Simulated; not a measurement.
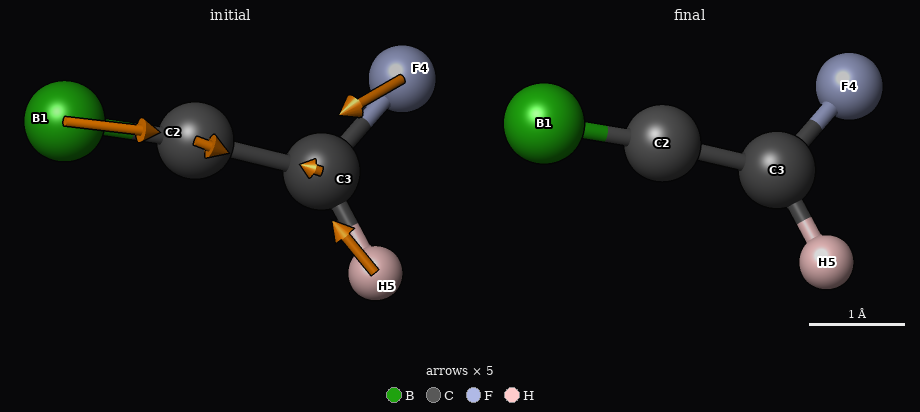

The structure of C2HBF (multiplicity 2) before (left) and after (right) a relaxation, at one scale. The orange arrows give the displacements, magnified 5 times.

The picture is a ball-and-stick view, seen at a tilt.



These are results of UKS PBE-D4/def2-SVP, not measurements.

The input:
```yaml
crystal:
  periodic: [false, false, false]
  atoms:
    - {symbol: B, position_ang: [-1.440305, -0.356971, 1.888081]}
    - {symbol: C, position_ang: [-0.560582, -0.119364, 0.679081]}
    - {symbol: C, position_ang: [0.396795, 0.063460, -0.420728]}
    - {symbol: F, position_ang: [0.016638, 0.611019, -1.751637]}
    - {symbol: H, position_ang: [1.587454, -0.198144, -0.394797]}
basis:
  gaussian: {orbitals: def2-SVP}
magnetization: {spin_polarized: true, initial_magnetization: 1}
hamiltonian: {xc: pbe, dispersion: d4}
relax: {f_tol: 0.03, max_steps: 250}
```

Command:
```bash
dft run in.yaml --threads 2 --pin off --events-out ev --progress --plain --max-ram 4352MiB
```

> What changed between the two?

The largest move after the best rigid fit is that of B1, 0.23 Å. Largest moves by element: B 0.23 Å, F 0.18 Å, H 0.15 Å, C 0.08 Å. Among the contacts that change: C3–F4 1.489 → 1.340 Å, B1–C2 1.514 → 1.371 Å, C2–C3 1.470 → 1.332 Å, C3–H5 1.219 → 1.109 Å. After 7 geometry steps the energy has fallen by 1.440 eV. Largest force component: 4.2 eV/Å at the start, 0.0013 eV/Å at the end. Cost: 15 s on 2 threads of Intel Xeon Platinum 8259CL @ 2.50GHz, with other jobs on the host.
